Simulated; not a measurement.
# CsBiSb: a trial structure relaxed, part 2 of 4

Where does CsBiSb go from the start given, TbTiSi type (P4/nmm, No. 129)?

DFT PBE, scalar-relativistic, plane waves, PAW. Earlier steps stand in the parts before.

**3. Coarse relaxation (candidate A)**

Contents of input.yaml:

```yaml
crystal:
  lattice:
    - [4.9051760235, 0.0, 0.0]
    - [0.0, 4.9051760235, 0.0]
    - [0.0, 0.0, 9.2320678756]
  atoms:
    - { symbol: Cs, position: [0.0, 0.0, 0.0] }
    - { symbol: Cs, position: [0.5, 0.5, 0.0] }
    - { symbol: Sb, position: [0.5, 0.0, 0.2324] }
    - { symbol: Sb, position: [0.0, 0.5, 0.7676] }
    - { symbol: Bi, position: [0.5, 0.0, 0.6519] }
    - { symbol: Bi, position: [0.0, 0.5, 0.3481] }
basis:
  ecutwfc: 420
kpoints:
  mp_grid: { grid: [4, 4, 2] }
hamiltonian:
  xc: pbe
scf:
  occupations: { method: gaussian, width: 0.1 }
  lower_state_search: "off"
output:
  forces: true
  stress: true
  eigenvalues: true
relax:
  adjacent_minimum: "off"
  f_tol: 0.04
  max_steps: 70
  cell: { stress_tol: 0.4 }
```

Command:

```bash
> dft run input.yaml --threads 1 --pin off --max-ram 2560MiB --backend cpu --events-out ev --progress --plain --runs-dir out
```

Standard output:

```text
Warning: RAYON_NUM_THREADS=1 ignored (pool sized by the plan → 1); use --threads N
Engine: dft, aarch64-unknown-linux-gnu
Pseudopotentials: kind: paw
Pseudopotential: Cs, paw, valence charge 9, recommended cutoff 420 eV (normal), Cs.paw
Pseudopotential: Sb, paw, valence charge 15, recommended cutoff 420 eV (normal), Sb.paw
Pseudopotential: Bi, paw, valence charge 15, recommended cutoff 420 eV (normal), Bi.paw
Functional definition: PBE
  parameter kappa = 0.804
  parameter beta = 0.06672455060314922
  exchange = pbe_x(kappa = kappa, mu = beta*pi^2/3)
  correlation = pbe_c(beta = beta)
Crystal: 6 atoms, lattice volume = 222.130 Å³
Basis set: ecut = 420 eV, 4331 PW (Γ), exchange–correlation on 72×72×128 points (8 copies of the dense FFT grid, shifted against one another)
Bands: 47, of which v1, the nominal top of the filled ones, is band 39 counted from 1 (38 counted from 0)
Symmetry: 16 space group operations
Space group: P4/nmm (ITA 129), of the structure as read, at distance tolerance 6.1e-5 Å
k-points: 12 of 32
Non-local potential: Cs, projectors of the file, l = 0: 3, l = 1: 2, l = 2: 2, l = 3: 2
Non-local potential: Sb, projectors of the file, l = 0: 2, l = 1: 2, l = 2: 2, l = 3: 2
Non-local potential: Bi, projectors of the file, l = 0: 2, l = 1: 2, l = 2: 2, l = 3: 2
PAW form: soft (Blöchl's): semilocal exchange-correlation on the pseudo side does not see the compensation charge
PAW one-centre angular grid: Cs, 194 points (default); XC on 64 Gauss nodes
PAW one-centre angular grid: Sb, 590 points (default); XC on 64 Gauss nodes
PAW one-centre angular grid: Bi, 590 points (default); XC on 64 Gauss nodes
Initial density: superposition of atomic densities (neutral atoms: chi_scale 0, normalization atom), corrected by the library's trained network
Initial wavefunctions: pseudopotential atomic-orbital guess
Functional: x = pbe(κ = 0.804, μ = 0.2195149727645171), c = pbe(β = 0.06672455060314922)
SCF iter   1: F=—  HF=-49100.621701 eV  |F-HF|=—  |Δ(HF+E_count)|=         —  Δρ=2.29e-3  dr2=1.94e-2  ethr=1.77e-3  ⟨swp⟩=11.2  Hψ=2718  notcnv=0
preconditioner: auto → Kerker (q_TF=auto, 2.292 Å⁻¹)  [metal: Δε(μ)=0.067 eV  Ē_g=8.200 eV  σ=0.100 eV  W_gap=0.34  n_scr=46 (ndim 8)  ℏωp=14.5 eV  f_vac=0.008  D(μ)=4.00/eV (n_scr^D=16)]
SCF iter   2: F=—  HF=-49100.620202 eV  |F-HF|=—  |Δ(HF+E_count)|=   1.50e-3  Δρ=1.32e-3  dr2=1.33e-2  ethr=2.49e-5  ⟨swp⟩=2.3  Hψ=954  notcnv=0
SCF iter   3: F=—  HF=-49100.619582 eV  |F-HF|=—  |Δ(HF+E_count)|=   6.20e-4  Δρ=6.61e-4  dr2=6.32e-3  ethr=1.70e-5  ⟨swp⟩=1.4  Hψ=550  notcnv=0
SCF iter   4: F=—  HF=-49100.618880 eV  |F-HF|=—  |Δ(HF+E_count)|=   7.02e-4  Δρ=2.37e-4  dr2=1.19e-3  ethr=8.11e-6  ⟨swp⟩=2.0  Hψ=623  notcnv=0
SCF iter   5: F=—  HF=-49100.618777 eV  |F-HF|=—  |Δ(HF+E_count)|=   1.04e-4  Δρ=1.12e-4  dr2=2.42e-4  ethr=1.53e-6  ⟨swp⟩=2.0  Hψ=568  notcnv=0
SCF iter   6: F=—  HF=-49100.618756 eV  |F-HF|=—  |Δ(HF+E_count)|=   2.08e-5  Δρ=3.51e-5  dr2=8.44e-6  ethr=3.10e-7  ⟨swp⟩=2.0  Hψ=621  notcnv=0
SCF iter   7: F=—  HF=-49100.618846 eV  |F-HF|=—  |Δ(HF+E_count)|=   9.05e-5  Δρ=1.38e-5  dr2=9.17e-7  ethr=1.08e-8  ⟨swp⟩=2.0  Hψ=712  notcnv=0
SCF iter   8: F=—  HF=-49100.618847 eV  |F-HF|=—  |Δ(HF+E_count)|=   5.75e-7  Δρ=4.41e-6  dr2=1.08e-7  ethr=1.18e-9  ⟨swp⟩=2.0  Hψ=778  notcnv=0
SCF iter   9: F=-49100.618847 eV  HF=-49100.618847 eV  |F-HF|=5.31e-9  |Δ(HF+E_count)|=   6.26e-8  Δρ=1.62e-6  dr2=1.82e-8  ethr=1.28e-10  ⟨swp⟩=11.1  Hψ=2453  notcnv=0
SCF 1 converged in 9 iterations: F = -49100.618847 eV  dr2 = 1.82e-8
relax step   1: F+E_penalty+E_count = -49100.61884684 eV  Δ(F+E_penalty+E_count) = +0.000e0 eV  max|allowed force component| = 3.275e0 eV/Å  Δτ_max = 0.0000 Å  P = +2.652 GPa  Ω = 222.130 Å³  (9 SCF iters, dr2 threshold 1.00e-7 eV, accepted)
Crystal: 6 atoms, lattice volume = 225.613 Å³
Basis set: ecut = 420 eV, 4403 PW (Γ), exchange–correlation on 72×72×128 points (8 copies of the dense FFT grid, shifted against one another)
Initial density: handed on by an earlier stage of this run
Initial wavefunctions: those handed on with the density
iter 1 solved again at ethr=7.68e-5 eV; its pass at ethr=3.10e-3 eV (dr2=5.99e-2 eV) is discarded
SCF iter   1: F=—  HF=-49101.776554 eV  |F-HF|=—  |Δ(HF+E_count)|=         —  Δρ=4.24e-3  dr2=5.83e-2  ethr=7.68e-5  ⟨swp⟩=1.2  Hψ=3055  notcnv=0
preconditioner: auto → Kerker (q_TF=auto, 2.286 Å⁻¹)  [metal: Δε(μ)=0.028 eV  Ē_g=8.248 eV  σ=0.100 eV  W_gap=0.16  n_scr=46 (ndim 8)  ℏωp=14.4 eV  f_vac=0.008  D(μ)=8.19/eV (n_scr^D=58)]
SCF iter   2: F=—  HF=-49101.769579 eV  |F-HF|=—  |Δ(HF+E_count)|=   6.97e-3  Δρ=2.37e-3  dr2=1.77e-2  ethr=7.48e-5  ⟨swp⟩=1.0  Hψ=564  notcnv=0
SCF iter   3: F=—  HF=-49101.767388 eV  |F-HF|=—  |Δ(HF+E_count)|=   2.19e-3  Δρ=4.28e-4  dr2=2.38e-3  ethr=2.27e-5  ⟨swp⟩=2.2  Hψ=854  notcnv=0
SCF iter   4: F=—  HF=-49101.767241 eV  |F-HF|=—  |Δ(HF+E_count)|=   1.47e-4  Δρ=1.60e-4  dr2=4.40e-4  ethr=3.05e-6  ⟨swp⟩=1.8  Hψ=585  notcnv=0
SCF iter   5: F=—  HF=-49101.767293 eV  |F-HF|=—  |Δ(HF+E_count)|=   5.22e-5  Δρ=6.44e-5  dr2=4.75e-5  ethr=5.64e-7  ⟨swp⟩=2.0  Hψ=654  notcnv=0
SCF iter   6: F=—  HF=-49101.767290 eV  |F-HF|=—  |Δ(HF+E_count)|=   3.32e-6  Δρ=3.20e-5  dr2=6.37e-6  ethr=6.09e-8  ⟨swp⟩=2.9  Hψ=992  notcnv=0
SCF iter   7: F=—  HF=-49101.767291 eV  |F-HF|=—  |Δ(HF+E_count)|=   1.17e-6  Δρ=1.20e-5  dr2=7.05e-7  ethr=8.17e-9  ⟨swp⟩=2.2  Hψ=834  notcnv=0
SCF iter   8: F=-49101.767291 eV  HF=-49101.767291 eV  |F-HF|=2.84e-8  |Δ(HF+E_count)|=   2.70e-7  Δρ=4.66e-6  dr2=1.07e-7  ethr=7.69e-10  ⟨swp⟩=7.7  Hψ=2431  notcnv=0
SCF 2 converged in 8 iterations: F = -49101.767291 eV  dr2 = 1.07e-7
relax step   2: F+E_penalty+E_count = -49101.76729102 eV  Δ(F+E_penalty+E_count) = -1.148e0 eV  max|allowed force component| = 2.323e0 eV/Å  Δτ_max = 0.1954 Å  P = +0.843 GPa  Ω = 225.613 Å³  energy of the carried Pulay correction = -3.758e-4 eV  (8 SCF iters, dr2 threshold 6.00e-7 eV, accepted)
Crystal: 6 atoms, lattice volume = 224.644 Å³
Basis set: ecut = 420 eV, 4387 PW (Γ), exchange–correlation on 72×72×128 points (8 copies of the dense FFT grid, shifted against one another)
iter 1 solved again at ethr=8.27e-5 eV; its pass at ethr=3.10e-3 eV (dr2=6.45e-2 eV) is discarded
SCF iter   1: F=—  HF=-49102.608218 eV  |F-HF|=—  |Δ(HF+E_count)|=         —  Δρ=4.72e-3  dr2=6.46e-2  ethr=8.27e-5  ⟨swp⟩=1.5  Hψ=2641  notcnv=0
preconditioner: auto → Resta (q_TF=auto, 2.287 Å⁻¹)  ε∞=4.0  [insulator: Δε(μ)=0.104 eV  Ē_g=8.366 eV  σ=0.100 eV  W_gap=0.53  n_scr=46 (ndim 8)  ℏωp=14.4 eV  f_vac=0.005  D(μ)=5.08/eV (n_scr^D=38)  ε∞_Penn≈4.0]
SCF iter   2: F=—  HF=-49102.595060 eV  |F-HF|=—  |Δ(HF+E_count)|=   1.32e-2  Δρ=2.40e-3  dr2=1.50e-2  ethr=8.27e-5  ⟨swp⟩=2.3  Hψ=1044  notcnv=0
SCF iter   3: F=—  HF=-49102.592395 eV  |F-HF|=—  |Δ(HF+E_count)|=   2.67e-3  Δρ=4.12e-4  dr2=6.79e-4  ethr=1.93e-5  ⟨swp⟩=2.2  Hψ=696  notcnv=0
SCF iter   4: F=—  HF=-49102.592423 eV  |F-HF|=—  |Δ(HF+E_count)|=   2.77e-5  Δρ=1.38e-4  dr2=5.74e-5  ethr=8.70e-7  ⟨swp⟩=2.2  Hψ=1043  notcnv=0
SCF iter   5: F=—  HF=-49102.592535 eV  |F-HF|=—  |Δ(HF+E_count)|=   1.12e-4  Δρ=3.12e-5  dr2=4.46e-6  ethr=7.35e-8  ⟨swp⟩=2.0  Hψ=679  notcnv=0
SCF iter   6: F=-49102.592537 eV  HF=-49102.592537 eV  |F-HF|=1.10e-7  |Δ(HF+E_count)|=   1.93e-6  Δρ=8.58e-6  dr2=2.02e-7  ethr=7.69e-10  ⟨swp⟩=8.8  Hψ=2696  notcnv=0
SCF 3 converged in 6 iterations: F = -49102.592537 eV  dr2 = 2.02e-7
relax step   3: F+E_penalty+E_count = -49102.59253689 eV  Δ(F+E_penalty+E_count) = -8.252e-1 eV  max|allowed force component| = 1.682e0 eV/Å  Δτ_max = 0.1994 Å  P = +0.064 GPa  Ω = 224.644 Å³  energy of the carried Pulay correction = -2.718e-4 eV  (6 SCF iters, dr2 threshold 6.00e-7 eV, accepted)
[... 12 lines left out ...]
relax step   4: F+E_penalty+E_count = -49103.15369537 eV  Δ(F+E_penalty+E_count) = -5.612e-1 eV  max|allowed force component| = 1.137e0 eV/Å  Δτ_max = 0.1915 Å  P = -0.103 GPa  Ω = 222.536 Å³  energy of the carried Pulay correction = -4.410e-5 eV  (7 SCF iters, dr2 threshold 6.00e-7 eV, accepted)
[... 12 lines left out ...]
relax step   5: F+E_penalty+E_count = -49103.48121129 eV  Δ(F+E_penalty+E_count) = -3.275e-1 eV  max|allowed force component| = 5.566e-1 eV/Å  Δτ_max = 0.1996 Å  P = +0.628 GPa  Ω = 220.942 Å³  energy of the carried Pulay correction = +1.296e-4 eV  (7 SCF iters, dr2 threshold 6.00e-7 eV, accepted)
[... 13 lines left out ...]
relax step   6: F+E_penalty+E_count = -49103.58538447 eV  Δ(F+E_penalty+E_count) = -1.042e-1 eV  max|allowed force component| = 1.138e-1 eV/Å  Δτ_max = 0.1843 Å  P = +0.034 GPa  Ω = 223.283 Å³  energy of the carried Pulay correction = -1.250e-4 eV  (8 SCF iters, dr2 threshold 6.00e-7 eV, accepted)
[... 10 lines left out ...]
relax step   7: F+E_penalty+E_count = -49103.58871311 eV  Δ(F+E_penalty+E_count) = -3.329e-3 eV  max|allowed force component| = 5.752e-2 eV/Å  Δτ_max = 0.0232 Å  P = +0.042 GPa  Ω = 224.058 Å³  energy of the carried Pulay correction = -2.087e-4 eV  (5 SCF iters, dr2 threshold 6.00e-7 eV, accepted)
[... 11 lines left out ...]
relax step   8: F+E_penalty+E_count = -49103.58954590 eV  Δ(F+E_penalty+E_count) = -8.328e-4 eV  max|allowed force component| = 2.050e-2 eV/Å  Δτ_max = 0.0094 Å  P = -0.065 GPa  Ω = 225.261 Å³  energy of the carried Pulay correction = -3.381e-4 eV  (6 SCF iters, dr2 threshold 2.07e-7 eV, accepted)
Basis set: ecut = 420 eV, 4393 PW (Γ), exchange–correlation on 72×72×120 points (8 copies of the dense FFT grid, shifted against one another)
Initial wavefunctions: pseudopotential atomic-orbital guess (no wavefunctions were taken with the density)
iter 1 solved again at ethr=2.45e-6 eV; its pass at ethr=3.10e-3 eV (dr2=1.91e-3 eV) is discarded
SCF iter   1: F=—  HF=-49103.588976 eV  |F-HF|=—  |Δ(HF+E_count)|=         —  Δρ=1.55e-4  dr2=1.66e-6  ethr=2.45e-6  ⟨swp⟩=3.1  Hψ=4050  notcnv=0
eigensolver tolerance schedule: the retry pair's looser diagonalisation over-reported the residual by 1155.30 of it (diagonalisation noise at 10.78 of the residual, at the tolerance the schedule requests for it); recorded, not acted on — ethr = c·dr2/N_el stays at c = 1.0e-1
preconditioner: auto → Kerker (q_TF=auto, 2.286 Å⁻¹)  [metal: Δε(μ)=0.056 eV  Ē_g=8.586 eV  σ=0.100 eV  W_gap=0.31  n_scr=46 (ndim 8)  ℏωp=14.4 eV  f_vac=0.002  D(μ)=5.92/eV (n_scr^D=38)]
SCF iter   2: F=—  HF=-49103.589604 eV  |F-HF|=—  |Δ(HF+E_count)|=   6.29e-4  Δρ=7.86e-5  dr2=4.83e-7  ethr=2.12e-9  ⟨swp⟩=2.8  Hψ=1239  notcnv=0
SCF iter   3: F=—  HF=-49103.589801 eV  |F-HF|=—  |Δ(HF+E_count)|=   1.96e-4  Δρ=9.12e-6  dr2=5.58e-8  ethr=6.19e-10  ⟨swp⟩=2.0  Hψ=865  notcnv=0
SCF iter   4: F=—  HF=-49103.589803 eV  |F-HF|=—  |Δ(HF+E_count)|=   2.11e-6  Δρ=2.27e-6  dr2=1.83e-8  ethr=7.15e-11  ⟨swp⟩=2.2  Hψ=786  notcnv=0
SCF iter   5: F=-49103.589803 eV  HF=-49103.589803 eV  |F-HF|=3.78e-10  |Δ(HF+E_count)|=   4.96e-8  Δρ=9.79e-7  dr2=3.40e-9  ethr=4.92e-12  ⟨swp⟩=5.5  Hψ=2768  notcnv=0
SCF 9 converged in 5 iterations: F = -49103.589803 eV  dr2 = 3.40e-9
relax step   9: F+E_penalty+E_count = -49103.58980293 eV  Δ(F+E_penalty+E_count) = -2.570e-4 eV  max|allowed force component| = 2.058e-2 eV/Å  Δτ_max = 0.0000 Å  P = -0.067 GPa  Ω = 225.261 Å³  stress off target by 9.39e-2 GPa  SCF on the basis re-selected at this cell (its energy is not comparable with the rows above)  (5 SCF iters)
basis re-selected at this cell: Δ(F+E_penalty+E_count) = -2.570e-4 eV, ΔP = -0.001 GPa vs the last step (what re-selecting the basis moved, of the pressure what is left beyond the Pulay correction that the steps carried, after the strain that the cell walked since its last selection, with what the two solves' SCF thresholds leave and, on support functions, any second-order correction that the steps lacked; it is no measure of the basis error at this ecutwfc). The dense FFT grid was sized anew with the basis: this SCF ran on 36×36×60 points, the steps before it on 36×36×64, so part of this shift can come from that change (see relax.cell in the input reference). This SCF's stress stands 9.39e-2 GPa from its target on what of the cell is left free (relax.cell.stress_tol is 4.00e-1 GPa) and its largest allowed force component is 2.06e-2 eV/Å (relax.f_tol is 4.00e-2 eV/Å): within both
SCF converged after 5 iterations
Free energy (F): -49103.589803 eV
Harris-Foulkes:  -49103.589803 eV  (|F-HF|=3.78e-10)
Internal energy: -49103.560207 eV  (E = F + TS)
E sigma→0 (E₀):  -49103.575005 eV
Entropy (-TS):   -0.029595 eV (-4.933 meV/atom)
Fermi energy:    8.816776 eV
--- Per-component energies (eV) ---
  E_band       = -674.341073
  E_kinetic    = 1302.751687
  E_local      = -7490.572125  (includes V_loc(G=0)·N_el)
  E_nonlocal   = 1903.432644
  E_hartree    = 2972.988195
  E_xc         = -927.145571
  E_vxc        = -732.956413  (∫ρ·V_xc dr)
  E_paw        = -40610.792233  (= ΣΔE_a)
  E_vpaw       = -1602.970589  (= ΣTr[D̂ρ^β])
  E_aug_tail   = -0.000872  (compensation charges beyond the density's cutoff)
  E_ewald      = -6254.221932
  E_smearing   = -0.029595  (= −TS)
  E_closure    = 0.000000  (closes the sum)
  Σ components = -49103.589803   (vs F -49103.589803, Δ=0.00e0)
--- Forces (eV/Å), atoms counted from 1 ---
  atom   1  Cs     0.00000000     0.00000000    -0.00000000
  atom   2  Cs    -0.00000000    -0.00000000     0.00000000
  atom   3  Sb    -0.00000000    -0.00000000    -0.02058315
  atom   4  Sb     0.00000000     0.00000000     0.02058315
  atom   5  Bi    -0.00000000    -0.00000000    -0.00292933
  atom   6  Bi     0.00000000     0.00000000     0.00292933
  max |Σ_I F_I| component: 3.47e-18 eV/Å
--- Stress (GPa, compression-positive) ---
       -0.093884      -0.000000       0.000000
       -0.000000      -0.093884       0.000000
        0.000000       0.000000      -0.011764
  P = ⅓ Tr σ = -0.0665 GPa (-0.665 kbar)
--- Band table (eV; the first three rows and the last of 12) ---
  k-point 0: bands = ["-20.2156", "-20.2154", "-20.2020", "-20.2020", "-20.2010", "-20.2010", "-20.1752", "-20.1749", "-20.1714", "-20.1708", "-14.7419", "-14.1626", "-14.1535", "-14.1398", "-14.1388", "-14.1388", "-14.1339", "-14.1339", "-14.1053", "-14.0999", "-14.0963", "-14.0899", "-2.9997", "-2.5002", "-2.3136", "-2.3136", "-1.0761", "-0.8135", "-0.4083", "-0.4083", "0.3049", "1.2084", "4.9155", "6.0361", "6.0361", "6.4907", "6.8746", "6.8746", "9.6399", "9.7560", "10.2421", "10.3193", "10.4544", "10.4544", "11.0806", "11.2371", "11.3624"]
  k-point 1: bands = ["-20.2156", "-20.2154", "-20.2020", "-20.2020", "-20.2011", "-20.2011", "-20.1752", "-20.1749", "-20.1714", "-20.1708", "-14.7419", "-14.1613", "-14.1549", "-14.1391", "-14.1387", "-14.1387", "-14.1340", "-14.1340", "-14.1074", "-14.0999", "-14.0963", "-14.0885", "-3.2434", "-2.3131", "-2.3131", "-1.8796", "-1.3274", "-0.8136", "-0.4082", "-0.4082", "-0.0198", "1.1932", "5.7478", "5.8322", "5.8322", "7.2637", "7.2637", "7.2740", "7.9279", "8.1003", "10.3101", "10.3101", "10.3212", "10.7162", "11.1710", "11.1710", "11.7193"]
  k-point 2: bands = ["-20.2155", "-20.2154", "-20.2020", "-20.2019", "-20.2013", "-20.2012", "-20.1750", "-20.1747", "-20.1712", "-20.1708", "-14.6551", "-14.2249", "-14.1609", "-14.1545", "-14.1381", "-14.1347", "-14.1341", "-14.1339", "-14.1047", "-14.1020", "-14.1001", "-14.0976", "-2.7897", "-2.3556", "-2.1371", "-2.0889", "-1.2101", "-0.9611", "-0.8117", "-0.7613", "0.2153", "0.7998", "5.3105", "6.2741", "6.4289", "6.5745", "7.2678", "7.5264", "8.9779", "9.2174", "9.5526", "10.1158", "10.1775", "10.3308", "10.5167", "10.5533", "11.2669"]
  k-point 11: bands = ["-20.2153", "-20.2153", "-20.2023", "-20.2023", "-20.2011", "-20.2011", "-20.1743", "-20.1743", "-20.1713", "-20.1713", "-14.4292", "-14.4292", "-14.1574", "-14.1574", "-14.1400", "-14.1400", "-14.1278", "-14.1278", "-14.1029", "-14.1029", "-14.1006", "-14.1006", "-2.8720", "-2.8720", "-2.0271", "-2.0271", "-1.2178", "-1.2178", "-0.1352", "-0.1352", "0.3923", "0.3923", "4.9394", "4.9394", "5.8144", "5.8144", "5.8642", "5.8642", "10.3616", "10.3616", "11.0545", "11.0545", "11.4872", "11.4872", "12.2217", "12.2217", "12.4736"]
--- Relaxed structure (8 steps of the walk, 8 accepted, 1 SCFs on fresh bases) ---
  F+E_penalty+E_count = -49103.58980293 eV   max|allowed force component| = 2.058e-2 eV/Å   (the final SCF, on the basis selected at the relaxed cell)
  cell:  # Å, volume = 225.2610 Å³
    - [5.027232931963067, -4.167815556599246e-33, 8.530616984873382e-34]
    - [-3.8558387196140395e-33, 5.027232931963066, 7.555689020735476e-35]
    - [1.0183797979586344e-33, 1.4220617884489994e-34, 8.913084263614172]
  atoms:
    - { symbol: Cs, position: [-7.911437272730851e-34, -9.962785890671358e-36, 5.871935665415818e-20] }
    - { symbol: Cs, position: [0.5, 0.5, 5.8719356654158e-20] }
    - { symbol: Sb, position: [0.5, 4.760920775208613e-36, 0.32684685912023137] }
    - { symbol: Sb, position: [1.5034544671310372e-33, 0.5, 0.6731531408797689] }
    - { symbol: Bi, position: [0.5, 5.6428094557170285e-36, 0.6605099541522576] }
    - { symbol: Bi, position: [-5.744294082154374e-34, 0.5, 0.3394900458477426] }
```

Run time: 85 s. Hardware: 1 thread of Arm Neoverse V1, shared host; peak memory 0.52 GiB.

Step by step:

```csv
step,energy from step 1 (eV/cell),largest force component (eV/Å),pressure (GPa),volume (Å³)
1,0.0000,3.2753,2.65,222.13
2,-1.1484,2.3235,0.84,225.61
3,-1.9737,1.6824,0.06,224.64
4,-2.5348,1.1371,-0.10,222.54
5,-2.8624,0.5566,0.63,220.94
6,-2.9665,0.1138,0.03,223.28
7,-2.9699,0.0575,0.04,224.06
8,-2.9707,0.0205,-0.07,225.26
9,-2.9710,0.0206,-0.07,225.26
```

Step 1 is the start. Step 9 repeats the geometry before it on a plane-wave basis chosen anew for that cell, so its energy need not be comparable with the rows above.

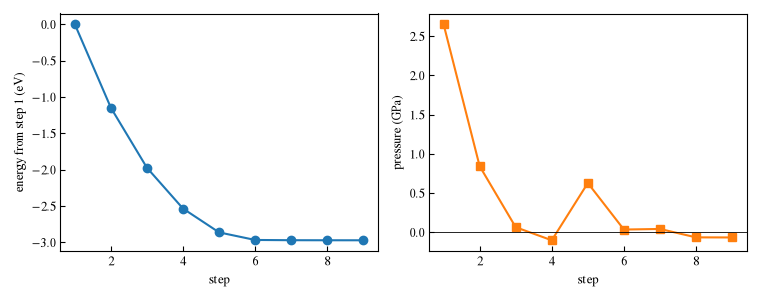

Energy and pressure along the relaxation.

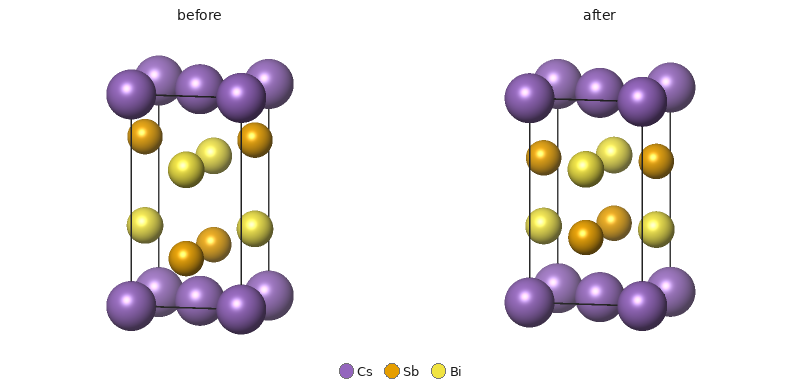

Before and after, at one scale.

|  | before | after | change |
| --- | --- | --- | --- |
| a (Å) | 4.905 | 5.027 | +2.5 % |
| b (Å) | 4.905 | 5.027 | +2.5 % |
| c (Å) | 9.232 | 8.913 | -3.5 % |
| volume (Å³/atom) | 37.02 | 37.54 | +1.4 % |
| shortest distance (Å) | 3.259 | 2.974 | -8.7 % |
| space group (0.01 Å) | P4/nmm | P4/nmm | same |

Forces and stress were held to the start's 16 operations: a distortion of lower symmetry was not tested.

[end of part 2 of 4]
